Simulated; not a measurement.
Run report: SnH$_{5}$ClO, nudged elastic band

The run: nudged elastic band of SnH$_{5}$ClO. Method and program: RKS B3LYP/def2-SVP.

One setting was made poor on purpose. It belongs to a series of runs on one base structure; here: band between the two ends. Figures and captions count atoms from 1; the log counts them from 0 in places.

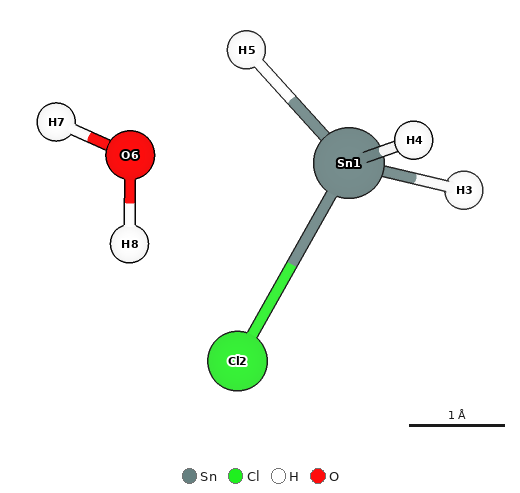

*The input geometry (ball-and-stick view, seen at a tilt; atoms are numbered from 1 in the order of the input). Sticks mark near contacts.*

Bond lengths as drawn: Cl–Sn 2.41 Å, H–O 0.97 Å and H–Sn 1.71 to 1.72 Å.

Key numbers

| quantity | value |
| --- | --- |
| outcome | converged |
| highest image above the start | 0.859 eV |
| highest image above the end | 0.185 eV |
| hardware | 1 thread of Arm Neoverse V1, 24 GiB of memory available, shared host |
| wall time | 9.2 min |
| peak memory | 0.19 GiB |

A deliberately poor setting: spring. Whether the highest image is a saddle point, and of what order, was not checked.

Input file
```yaml
crystal:
  periodic: [false, false, false]
  atoms:
    - { symbol: Sn, position_ang: [0.261305, 0.040682, -0.126969] }
    - { symbol: Cl, position_ang: [0.180059, -0.122775, 2.274035] }
    - { symbol: H, position_ang: [1.956518, 0.028674, -0.433379] }
    - { symbol: H, position_ang: [-0.436694, 1.531153, -0.576928] }
    - { symbol: H, position_ang: [-0.462217, -1.36972, -0.769672] }
    - { symbol: O, position_ang: [-2.667779, 0.036576, 0.867365] }
    - { symbol: H, position_ang: [-2.986989, -0.877256, 0.86728] }
    - { symbol: H, position_ang: [-2.188403, 0.102965, 1.710168] }
basis:
  gaussian: { orbitals: def2-SVP }
hamiltonian:
  xc: b3lyp
neb:
  order_check: false
  images: 7
  f_tol: 0.03
  max_iterations: 60
  spring: 0.1
  final_atoms:
    - { symbol: Sn, position_ang: [-0.30370269, -0.07109288, -0.53925977] }
    - { symbol: Cl, position_ang: [-0.71832533, 0.85891314, 3.18031027] }
    - { symbol: H, position_ang: [1.08813602, -0.83285556, 0.10800375] }
    - { symbol: H, position_ang: [-0.22186101, 1.63052944, -0.61292572] }
    - { symbol: H, position_ang: [-0.77223335, -0.79585442, -2.02523557] }
    - { symbol: O, position_ang: [-1.86434348, -0.38503968, 0.72817706] }
    - { symbol: H, position_ang: [-2.14970646, -1.30892984, 0.77885617] }
    - { symbol: H, position_ang: [-1.40216369, 0.27462881, 2.19397382] }
  initial_path:
    images:
      - { positions_ang: [[0.261305, 0.040682, -0.126969], [0.180059, -0.122775, 2.274035], [1.956518, 0.028674, -0.433379], [-0.436694, 1.531153, -0.576928], [-0.462217, -1.36972, -0.769672], [-2.667779, 0.036576, 0.867365], [-2.986989, -0.877256, 0.86728], [-2.188403, 0.102965, 1.710168]] }
      - { positions_ang: [[0.19719095, 0.03193378, -0.09293767], [0.12851485, -0.0925856, 2.39776921], [1.88039378, 0.02558765, -0.46297692], [-0.53150474, 1.50400827, -0.57657986], [-0.54672172, -1.38153298, -0.72307612], [-2.5377539, 0.02540879, 0.82492704], [-2.91095283, -0.8177377, 0.68008698], [-2.02336639, 0.07521678, 1.76468733]] }
      - { positions_ang: [[0.13307689, 0.02318557, -0.05890633], [0.07697071, -0.0623962, 2.52150343], [1.80426956, 0.02250129, -0.49257484], [-0.62631547, 1.47686354, -0.57623173], [-0.63122645, -1.39334596, -0.67648023], [-2.4077288, 0.01424158, 0.78248908], [-2.83491666, -0.7582194, 0.49289396], [-1.85832978, 0.04746857, 1.81920667]] }
      - { positions_ang: [[0.06896284, 0.01443735, -0.024875], [0.02542656, -0.0322068, 2.64523764], [1.72814533, 0.01941494, -0.52217276], [-0.72112621, 1.44971882, -0.57588359], [-0.71573117, -1.40515894, -0.62988435], [-2.2777037, 0.00307437, 0.74005112], [-2.7588805, -0.6987011, 0.30570094], [-1.69329316, 0.01972035, 1.873726]] }
      - { positions_ang: [[0.00484878, 0.00568914, 0.00915633], [-0.02611758, -0.0020174, 2.76897185], [1.65202111, 0.01632859, -0.55177068], [-0.81593694, 1.42257409, -0.57553545], [-0.80023589, -1.41697192, -0.58328846], [-2.14767859, -0.00809284, 0.69761316], [-2.68284433, -0.6391828, 0.11850791], [-1.52825655, -0.00802787, 1.92824533]] }
      - { positions_ang: [[-0.07228909, -0.01350636, -0.12794769], [-0.19916952, 0.21321524, 2.87180646], [1.51104984, -0.19596745, -0.38682707], [-0.66741796, 1.47456293, -0.58488302], [-0.79323526, -1.26169255, -0.94377524], [-2.07684482, -0.10232955, 0.70525414], [-2.54955986, -0.80661956, 0.28359498], [-1.49673334, 0.0626363, 1.99467745]] }
      - { positions_ang: [[-0.14942696, -0.03270187, -0.26505172], [-0.37222146, 0.42844787, 2.97464106], [1.37007857, -0.40826349, -0.22188347], [-0.51889898, 1.52655176, -0.59423059], [-0.78623462, -1.10641317, -1.30426201], [-2.00601104, -0.19656626, 0.71289511], [-2.41627539, -0.97405632, 0.44868204], [-1.46521012, 0.13330047, 2.06110958]] }
      - { positions_ang: [[-0.22656482, -0.05189737, -0.40215574], [-0.5452734, 0.64368051, 3.07747566], [1.22910729, -0.62055952, -0.05693986], [-0.37038, 1.5785406, -0.60357816], [-0.77923399, -0.9511338, -1.66474879], [-1.93517726, -0.29080297, 0.72053608], [-2.28299093, -1.14149308, 0.61376911], [-1.43368691, 0.20396464, 2.1275417]] }
      - { positions_ang: [[-0.30370269, -0.07109288, -0.53925977], [-0.71832533, 0.85891314, 3.18031027], [1.08813602, -0.83285556, 0.10800375], [-0.22186101, 1.63052944, -0.61292572], [-0.77223335, -0.79585442, -2.02523557], [-1.86434348, -0.38503968, 0.72817706], [-2.14970646, -1.30892984, 0.77885617], [-1.40216369, 0.27462881, 2.19397382]] }
```

Launch command:
```bash
dft run input.yaml --threads 1 --pin off --max-ram 2048MiB --backend cpu --events-out ev --progress --plain --runs-dir out
```

Output
```
Engine: dft, aarch64-unknown-linux-gnu
Functional definition: B3LYP
  parameter a0 = 0.2
  parameter ax = 0.72
  parameter ac = 0.81
  exchange = (1 - a0 - ax)*slater_x + ax*b88_x + a0*exact_x
  correlation = (1 - ac)*vwn_rpa_c + ac*lyp_c
955 factors; integrals over basis functions are off by at most 3.4e-4 eV
mean field evaluation 1: about -20475.8317 eV, gradient 4.8e1 eV
mean field evaluation 2: about -20469.0343 eV, gradient 7.7e1 eV
mean field evaluation 4: about -20479.9659 eV, gradient 2.4e0 eV
mean field evaluation 8: about -20479.9791 eV, gradient 6.6e-2 eV
mean field -20479.97914869 eV, -752.6253518858 hartree, gradient 2.3e-5 eV, S^2 0.000000; 0 other end points of the search recorded, 0 dependent functions left out
the calculation of the forces begins
reference -20479.97940307 eV, -752.6253612342 hartree; 26, 26 occupied and 57, 57 virtual orbitals, 955 factors
957 factors; integrals over basis functions are off by at most 8.6e-4 eV
mean field evaluation 16: about -20474.5788 eV, gradient 5.1e1 eV
mean field -20479.30544384 eV, -752.6005936894 hartree, gradient 3.0e-5 eV, S^2 0.000000; 0 other end points of the search recorded, 0 dependent functions left out
[... from here on the field's lines of each further geometry are left out, up to the last ...]
NEB iter   1: max|band force component| = 3.812e0 eV/Å  barrier→ = 2.7479 eV  barrier← = 2.0742 eV  Δτ_max = 0.1960 Å  (213 SCF iters)
NEB iter   2: max|band force component| = 2.650e0 eV/Å  barrier→ = 1.5075 eV  barrier← = 0.8338 eV  Δτ_max = 0.2000 Å  (186 SCF iters)
NEB iter   3: max|band force component| = 1.494e0 eV/Å  barrier→ = 1.1460 eV  barrier← = 0.4723 eV  Δτ_max = 0.1987 Å  (183 SCF iters)
NEB iter   4: max|band force component| = 2.823e0 eV/Å  barrier→ = 1.0035 eV  barrier← = 0.3298 eV  Δτ_max = 0.1003 Å  (181 SCF iters)
NEB iter   5: max|band force component| = 1.246e0 eV/Å  barrier→ = 0.8943 eV  barrier← = 0.2206 eV  Δτ_max = 0.1964 Å  (177 SCF iters)
NEB iter   6: max|band force component| = 4.563e-1 eV/Å  barrier→ = 0.8735 eV  barrier← = 0.1998 eV  CI = image 6  Δτ_max = 0.1968 Å  (175 SCF iters)
NEB iter   7: max|band force component| = 4.602e-1 eV/Å  barrier→ = 0.9098 eV  barrier← = 0.2361 eV  CI = image 6  Δτ_max = 0.1010 Å  (182 SCF iters)
NEB iter   8: max|band force component| = 3.348e-1 eV/Å  barrier→ = 0.9473 eV  barrier← = 0.2736 eV  CI = image 6  Δτ_max = 0.0816 Å  (178 SCF iters)
NEB iter   9: max|band force component| = 3.389e-1 eV/Å  barrier→ = 0.9560 eV  barrier← = 0.2823 eV  CI = image 6  Δτ_max = 0.0869 Å  (177 SCF iters)
NEB iter  10: max|band force component| = 2.259e-1 eV/Å  barrier→ = 0.9399 eV  barrier← = 0.2662 eV  CI = image 6  Δτ_max = 0.1001 Å  (173 SCF iters)
NEB iter  11: max|band force component| = 2.211e-1 eV/Å  barrier→ = 0.9170 eV  barrier← = 0.2433 eV  CI = image 6  Δτ_max = 0.1005 Å  (172 SCF iters)
NEB iter  12: max|band force component| = 2.408e-1 eV/Å  barrier→ = 0.8989 eV  barrier← = 0.2252 eV  CI = image 6  Δτ_max = 0.0504 Å  (175 SCF iters)
NEB iter  13: max|band force component| = 6.682e-1 eV/Å  barrier→ = 0.8893 eV  barrier← = 0.2156 eV  CI = image 6  Δτ_max = 0.0250 Å  (178 SCF iters)
NEB iter  14: max|band force component| = 1.655e-1 eV/Å  barrier→ = 0.8850 eV  barrier← = 0.2113 eV  CI = image 6  Δτ_max = 0.0501 Å  (175 SCF iters)
NEB iter  15: max|band force component| = 1.062e-1 eV/Å  barrier→ = 0.8769 eV  barrier← = 0.2032 eV  CI = image 6  Δτ_max = 0.1000 Å  (177 SCF iters)
NEB iter  16: max|band force component| = 1.077e-1 eV/Å  barrier→ = 0.8650 eV  barrier← = 0.1913 eV  CI = image 6  Δτ_max = 0.0506 Å  (174 SCF iters)
NEB iter  17: max|band force component| = 1.426e-1 eV/Å  barrier→ = 0.8614 eV  barrier← = 0.1877 eV  CI = image 6  Δτ_max = 0.0250 Å  (177 SCF iters)
NEB iter  18: max|band force component| = 8.737e-2 eV/Å  barrier→ = 0.8602 eV  barrier← = 0.1865 eV  CI = image 6  Δτ_max = 0.0250 Å  (181 SCF iters)
NEB iter  19: max|band force component| = 6.364e-2 eV/Å  barrier→ = 0.8594 eV  barrier← = 0.1857 eV  CI = image 6  Δτ_max = 0.0250 Å  (180 SCF iters)
NEB iter  20: max|band force component| = 3.642e-2 eV/Å  barrier→ = 0.8591 eV  barrier← = 0.1854 eV  CI = image 6  Δτ_max = 0.0250 Å  (176 SCF iters)
the calculation of the forces begins
reference -20479.26084857 eV, -752.5989548435 hartree; 26, 26 occupied and 57, 57 virtual orbitals, 957 factors
957 factors; integrals over basis functions are off by at most 8.6e-4 eV
mean field evaluation 1152: about -20479.0978 eV, gradient 2.9e0 eV
mean field -20479.12009007 eV, -752.5937820639 hartree, gradient 1.3e-5 eV, S^2 0.000000; 1 other end points of the search recorded, 0 dependent functions left out
the calculation of the forces begins
reference -20479.12034136 eV, -752.5937912988 hartree; 26, 26 occupied and 57, 57 virtual orbitals, 957 factors
NEB iter  21: max|band force component| = 2.700e-2 eV/Å  barrier→ = 0.8591 eV  barrier← = 0.1854 eV  CI = image 6  Δτ_max = 0.0000 Å  (339 SCF iters)
```

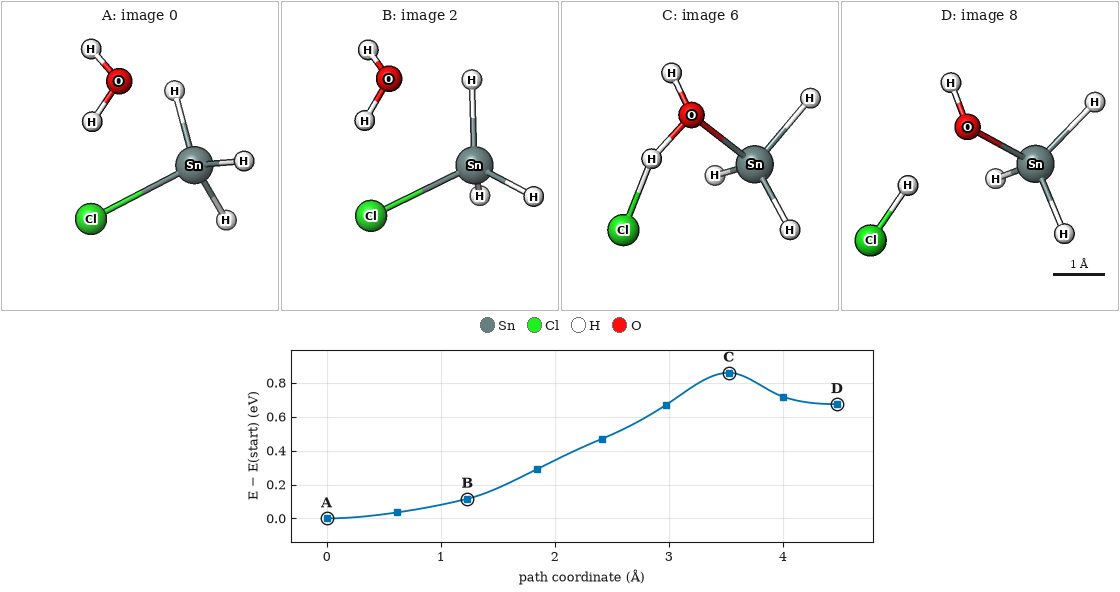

*Images of the last band (counted from 0; ball-and-stick, seen at a tilt) above the energy along the path; the line is a cubic interpolation that uses the forces.*

The highest image is number 6, 0.859 eV above the start and 0.185 eV above the end (the climbing image); the end lies 0.674 eV above the start. The path is 4.47 Å long. The band converged in 21 iterations.

```
Total energy: -20479.12034136 eV, -752.5937912988 hartree
Atom 0 at    -0.256937     0.026833    -0.344968 Å, force    -0.003521    -0.003221     0.003580 eV/Å
Atom 1 at    -0.397689     0.847314     2.633919 Å, force     0.000859    -0.001868    -0.000814 eV/Å
Atom 2 at     1.112433    -0.797873     0.245894 Å, force     0.001043     0.002212    -0.000339 eV/Å
Atom 3 at    -0.237593     1.709123    -0.578102 Å, force    -0.001478     0.001224    -0.001058 eV/Å
Atom 4 at    -0.855037    -0.781777    -1.752376 Å, force     0.000320    -0.001401     0.001054 eV/Å
Atom 5 at    -1.985016    -0.390586     0.833046 Å, force     0.014261    -0.009236     0.027046 eV/Å
Atom 6 at    -2.205274    -1.326421     0.966054 Å, force    -0.009741     0.000545    -0.020240 eV/Å
Atom 7 at    -1.519087     0.083685     1.808434 Å, force    -0.001743     0.011746    -0.009229 eV/Å
Dipole moment:    -0.091477    -0.561027    -0.770669 e Å
this run last wrote the band of iteration 21 to [file]
```

The last band as extended XYZ (Å, eV, eV/Å)
```
8
Properties=species:S:1:pos:R:3:forces:R:3 image=0 energy=-20479.97915
Sn    0.2613    0.0407   -0.1270   -0.0014   0.0066   0.0027
Cl    0.1801   -0.1228    2.2740   -0.0013  -0.0019  -0.0042
H     1.9565    0.0287   -0.4334    0.0029   0.0001  -0.0006
H    -0.4367    1.5312   -0.5769    0.0000  -0.0023   0.0001
H    -0.4622   -1.3697   -0.7697   -0.0017  -0.0017   0.0013
O    -2.6678    0.0366    0.8674    0.0044  -0.0258   0.0077
H    -2.9870   -0.8773    0.8673   -0.0025   0.0157  -0.0064
H    -2.1884    0.1030    1.7102   -0.0005   0.0094  -0.0007
8
Properties=species:S:1:pos:R:3:forces:R:3 image=1 energy=-20479.94411
Sn    0.2815    0.1114   -0.1538    0.0055  -0.0034   0.0151
Cl    0.1186    0.0822    2.2460    0.0149  -0.0398   0.0002
H     1.9568   -0.1842   -0.4034    0.0169   0.0357  -0.0171
H    -0.1808    1.6789   -0.6521   -0.0416  -0.0165   0.0092
H    -0.6456   -1.1655   -0.8068    0.0242  -0.0390   0.0144
O    -2.7722   -0.1148    0.9304    0.0134  -0.0014   0.0140
H    -2.8470   -1.0799    0.9135   -0.0322   0.0294  -0.0222
H    -2.2555    0.0423    1.7380   -0.0010   0.0349  -0.0135
8
Properties=species:S:1:pos:R:3:forces:R:3 image=2 energy=-20479.86341
Sn    0.2560    0.1817   -0.1796    0.0447  -0.0002  -0.0022
Cl    0.0389    0.3427    2.2136    0.0238  -0.0711  -0.0026
H     1.8675   -0.3914   -0.3151    0.0675   0.0675  -0.0584
H     0.0317    1.7814   -0.7405   -0.0156  -0.0076  -0.0061
H    -0.8188   -0.9415   -0.8854    0.0351  -0.0470   0.0671
O    -2.7742   -0.2931    0.9868   -0.0766   0.0215   0.0043
H    -2.7093   -1.2585    0.9737   -0.0446   0.0208   0.0066
H    -2.2361   -0.0510    1.7583   -0.0342   0.0161  -0.0087
8
Properties=species:S:1:pos:R:3:forces:R:3 image=3 energy=-20479.68847
Sn    0.1110    0.1919   -0.1695    0.0894   0.0193  -0.0199
Cl   -0.0220    0.6035    2.2299    0.0251  -0.1019  -0.0414
H     1.6490   -0.5701   -0.1445    0.1372   0.0960  -0.0942
H     0.0450    1.7922   -0.7684    0.0422   0.0183  -0.0365
H    -0.9197   -0.8252   -1.0897    0.0167  -0.0466   0.1456
O    -2.5495   -0.3760    0.9640   -0.1662   0.0360   0.0018
H    -2.5453   -1.3428    1.0005   -0.0535  -0.0013   0.0352
H    -2.1127   -0.1033    1.7895   -0.0909  -0.0198   0.0092
8
Properties=species:S:1:pos:R:3:forces:R:3 image=4 energy=-20479.50905
Sn   -0.0547    0.1655   -0.1608    0.0717   0.0355   0.0277
Cl   -0.0746    0.8030    2.2692    0.0503  -0.0366  -0.0671
H     1.4250   -0.6933    0.0154    0.1036   0.0565  -0.0739
H    -0.0246    1.7727   -0.7520    0.0546   0.0162  -0.0417
H    -0.9592   -0.7746   -1.3059   -0.0018  -0.0127   0.1168
O    -2.2807   -0.4195    0.9307   -0.1072   0.0080   0.0201
H    -2.4202   -1.3744    1.0127   -0.0539  -0.0100   0.0125
H    -1.9553   -0.1091    1.8026   -0.1172  -0.0569   0.0057
8
Properties=species:S:1:pos:R:3:forces:R:3 image=5 energy=-20479.30973
Sn   -0.1706    0.1066   -0.2067    0.0917   0.0854   0.1179
Cl   -0.2036    0.8872    2.3874    0.1450   0.0059  -0.1862
H     1.2249   -0.7996    0.1878    0.1017   0.0156  -0.0458
H    -0.1473    1.7459   -0.6726    0.0677   0.0488  -0.0520
H    -0.9074   -0.7703   -1.5348   -0.0209   0.0345   0.1702
O    -2.1070   -0.4126    0.8866   -0.1118  -0.0159   0.0385
H    -2.2885   -1.3571    1.0083   -0.0594  -0.0403   0.0180
H    -1.7448   -0.0298    1.7560   -0.2139  -0.1340  -0.0605
8
Properties=species:S:1:pos:R:3:forces:R:3 image=6 energy=-20479.12009
Sn   -0.2569    0.0268   -0.3450   -0.0035  -0.0032   0.0036
Cl   -0.3977    0.8473    2.6339    0.0009  -0.0019  -0.0008
H     1.1124   -0.7979    0.2459    0.0010   0.0022  -0.0003
H    -0.2376    1.7091   -0.5781   -0.0015   0.0012  -0.0011
H    -0.8550   -0.7818   -1.7524    0.0003  -0.0014   0.0011
O    -1.9850   -0.3906    0.8330    0.0143  -0.0092   0.0270
H    -2.2053   -1.3264    0.9661   -0.0097   0.0005  -0.0202
H    -1.5191    0.0837    1.8084   -0.0017   0.0117  -0.0092
8
Properties=species:S:1:pos:R:3:forces:R:3 image=7 energy=-20479.26059
Sn   -0.3152   -0.0328   -0.4439   -0.0418  -0.0409  -0.0557
Cl   -0.5080    0.8266    2.8760   -0.0557   0.0126   0.1100
H     1.0586   -0.8017    0.2290   -0.0280  -0.0002  -0.0120
H    -0.2519    1.6680   -0.5322   -0.0188  -0.0331  -0.0010
H    -0.7917   -0.7634   -1.9223    0.0220  -0.0178  -0.0831
O    -1.9526   -0.3984    0.7437    0.0262  -0.0070  -0.0415
H    -2.1938   -1.3329    0.8270    0.0104  -0.0006  -0.0519
H    -1.3895    0.2049    2.0346    0.0858   0.0870   0.1351
8
Properties=species:S:1:pos:R:3:forces:R:3 image=8 energy=-20479.30544
Sn   -0.3037   -0.0711   -0.5393    0.0236  -0.0002  -0.0230
Cl   -0.7183    0.8589    3.1803   -0.0095  -0.0005  -0.0031
H     1.0881   -0.8329    0.1080    0.0025   0.0046   0.0223
H    -0.2219    1.6305   -0.6129   -0.0031  -0.0090   0.0028
H    -0.7722   -0.7959   -2.0252   -0.0182   0.0041  -0.0179
O    -1.8643   -0.3850    0.7282   -0.0100  -0.0101   0.0060
H    -2.1497   -1.3089    0.7789    0.0032   0.0096   0.0005
H    -1.4022    0.2746    2.1940    0.0116   0.0014   0.0123
```
